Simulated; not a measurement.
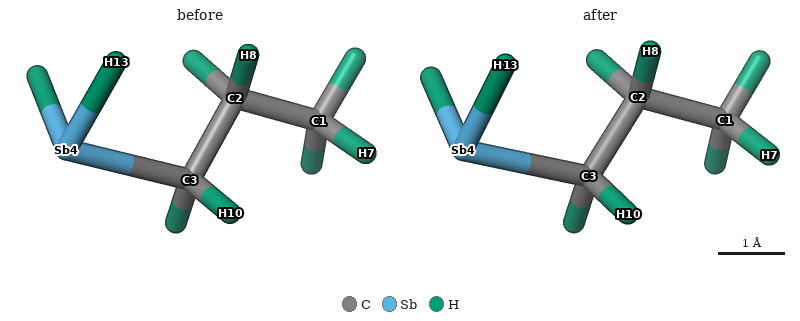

The structure of C3H9Sb (coarse preliminary run) before (left) and after (right) a relaxation, at one scale.

A stick model, seen at a tilt.

The start comes from a force field.

Method: RKS PBE-D4/def2-SVP.

The input:
```yaml
crystal:
  periodic: [false, false, false]
  atoms:
    - {symbol: C, position_ang: [-0.946500, 1.244600, -0.750100]}
    - {symbol: C, position_ang: [-0.372500, 0.286100, 0.203700]}
    - {symbol: C, position_ang: [0.666100, -0.553100, -0.502900]}
    - {symbol: Sb, position_ang: [1.652200, -1.960700, 0.896700]}
    - {symbol: H, position_ang: [-1.477300, 0.750000, -1.625900]}
    - {symbol: H, position_ang: [-1.765600, 1.902800, -0.231900]}
    - {symbol: H, position_ang: [-0.193400, 1.982500, -1.153800]}
    - {symbol: H, position_ang: [0.127600, 0.859000, 1.045900]}
    - {symbol: H, position_ang: [-1.160400, -0.358700, 0.646300]}
    - {symbol: H, position_ang: [1.510000, 0.099300, -0.857700]}
    - {symbol: H, position_ang: [0.240100, -1.123300, -1.309900]}
    - {symbol: H, position_ang: [0.019200, -2.450600, 1.526900]}
    - {symbol: H, position_ang: [1.721000, -0.712700, 2.127500]}
basis:
  gaussian: {orbitals: def2-SVP}
hamiltonian: {xc: pbe, dispersion: d4}
relax: {f_tol: 0.03, max_steps: 200}
```

Run as
```bash
dft run in.yaml --threads 4 --pin off --events-out ev --progress --plain --max-ram 10444MiB
```

### What changed between the two?

Over 4 geometry steps the energy falls by 0.278 eV. Largest force component: 2.4 eV/Å at the start, 0.0032 eV/Å at the end. The largest move after the best rigid fit is that of H13, 0.19 Å. Largest moves by element: H 0.19 Å, C 0.11 Å, Sb 0.06 Å. Some distances before and after: Sb4–H12 1.818 → 1.738 Å, C1–C2 1.469 → 1.533 Å, C1–H6 1.172 → 1.109 Å, C3–H11 1.076 → 1.111 Å. Bond angles that change, for instance: H10–C3–H11 111.6° → 106.4°, C2–C3–Sb4 111.3° → 115.9°, C1–C2–C3 109.1° → 113.0°.

The run behind this (13 atoms in its input) took 8.5 s (wall time) on 4 threads of Intel Xeon Platinum 8259CL. The host was shared with other jobs. The program was a development build.
